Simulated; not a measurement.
# Sc on the Au(100) surface

Sc atoms on one face of an Au(100) slab of four planes, one for every nine atoms of the outermost plane. The atoms were relaxed with PBE. Deeper planes are drawn paler.

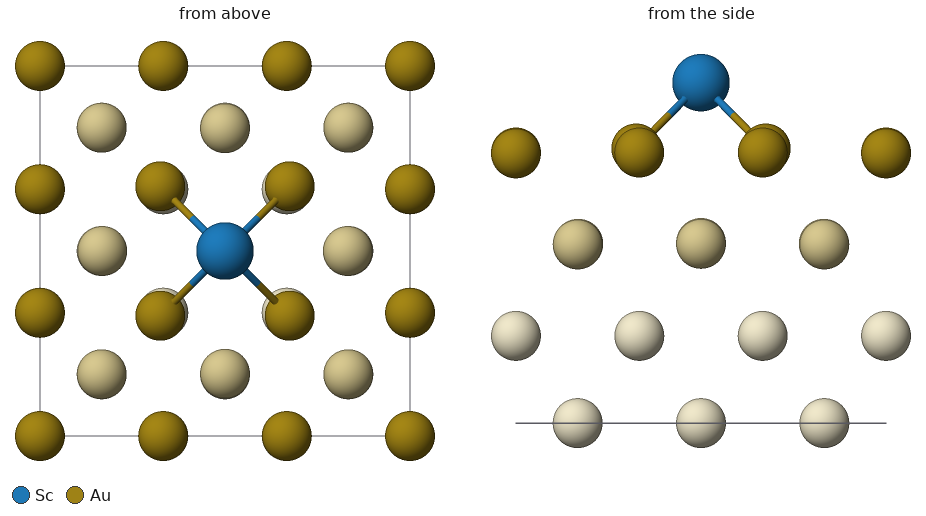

Each Sc sits in a hollow between four atoms, 1.59 Å above the outermost plane of Au, with Sc–Au distances of 2.64 Å. Whether another site would be lower in energy isn't told by this run.

Measured cost: 28 min on 4 threads of Arm Neoverse V1, shared host (relaxation of atoms, PBE, ScAu36, 37 atoms, k-mesh 4×4×1, cutoff 420 eV).
